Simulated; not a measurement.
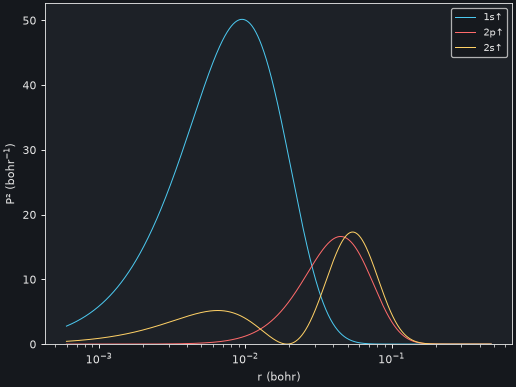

The Po⁷⁹⁺ ion; electrons: [He] 2s2 2p1 (high spin). Computed with the in-house radial solver: scalar-relativistic Kohn-Sham, LDA (Slater exchange, Perdew-Wang correlation), spin-polarised, spherical densities, finite nucleus.

The plot shows the radial probability densities P² of 1s up, 2p up and 2s up.

Q: What does the plot show?

Answer: 1s up: outer maximum at 0.00948 bohr, ⟨r⟩ = 0.0155 bohr, 0 nodes, eigenvalue −103.2 keV; 2p up: outer maximum at 0.0448 bohr, ⟨r⟩ = 0.0570 bohr, 0 nodes, eigenvalue −23.24 keV; 2s up: outer maximum at 0.0541 bohr, ⟨r⟩ = 0.0632 bohr, 1 node, eigenvalue −25.53 keV.

Time and hardware: the run behind this took 0.08 s on one thread (processor not recorded).
